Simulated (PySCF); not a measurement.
C₄H₁₂BN (SMILES C[N+]1(C)[BH2-]CC1)

```yaml
atoms:
  - { symbol: C, position_ang: [-1.1490, 1.1917, -0.6030] }
  - { symbol: N, position_ang: [-0.3526, 0.1036, -0.0618] }
  - { symbol: C, position_ang: [-1.2097, -0.8487, 0.6257] }
  - { symbol: B, position_ang: [0.7670, -0.6454, -1.0526] }
  - { symbol: C, position_ang: [1.7990, -0.4490, 0.2004] }
  - { symbol: C, position_ang: [0.7848, 0.5247, 0.7864] }
  - { symbol: H, position_ang: [-1.8910, 0.7912, -1.2930] }
  - { symbol: H, position_ang: [-0.5040, 1.8734, -1.1531] }
  - { symbol: H, position_ang: [-1.6617, 1.7431, 0.1922] }
  - { symbol: H, position_ang: [-1.7763, -0.3633, 1.4276] }
  - { symbol: H, position_ang: [-0.5990, -1.6429, 1.0467] }
  - { symbol: H, position_ang: [-1.9054, -1.2922, -0.0854] }
  - { symbol: H, position_ang: [0.9665, 0.0645, -1.9816] }
  - { symbol: H, position_ang: [0.4003, -1.7366, -1.3353] }
  - { symbol: H, position_ang: [1.9501, -1.3165, 0.8412] }
  - { symbol: H, position_ang: [2.7720, 0.0002, 0.0192] }
  - { symbol: H, position_ang: [1.0421, 1.5595, 0.5593] }
  - { symbol: H, position_ang: [0.5582, 0.4491, 1.8554] }
```

Geometry: GFN2-xTB.

Computed with PBE0/pcSseg-1, SCF density, gas phase, non-relativistic (PySCF 2.14.0).

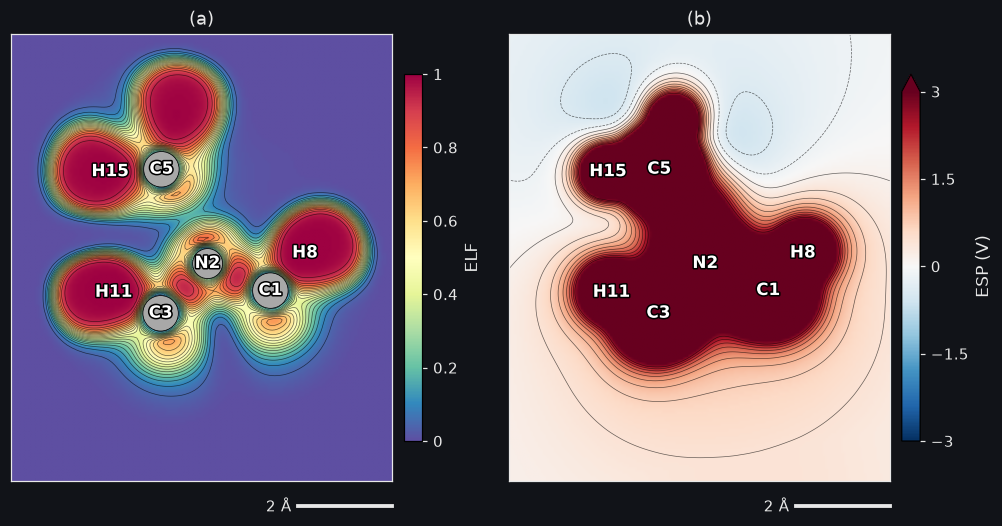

Figure 1. (a) electron localisation function; (b) electrostatic potential on the plane of atoms N2, C3 and H11. Grey discs cover the atomic cores in the ELF map.

### Describe what can be read from this map.

The section cuts through C, N and H sites.
C–N (1.45 Å): the ELF peaks at about 0.95 between the atoms (localised, covalent bonding).
C–H (1.09 Å): the ELF climbs to about 1 towards the hydrogen, as it does in any bond to H (an ordinary covalent bond to hydrogen).
In this plane, outside the dense part of the molecule, the potential is most negative (−0.6 V) near H15.

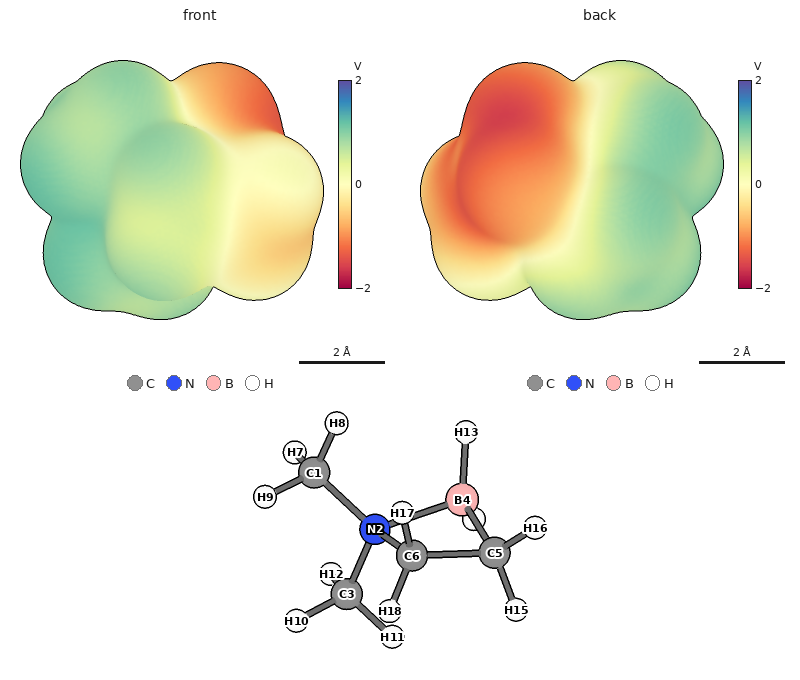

Figure 2. The molecular electrostatic potential painted on the density surface at 0.002 e/bohr³, seen from the front and from behind; the colour scale runs from red (negative) to blue (positive). The bare structure is drawn below in the same view.

### Where is the surface potential most negative and most positive?

The most negative region (about −1.5 V) lies over H13, the most positive (about +1.2 V) over the C, H and N atoms.

### How polar is the molecule by this calculation?

Its dipole moment is 4.29 D.

Run time: the PBE0/pcSseg-1 NMR shielding run behind this (18 atoms in its input) took 44 s of wall time on one thread of Arm Neoverse N1, with a peak memory of 0.74 GiB. The host was shared, so the time is rough.
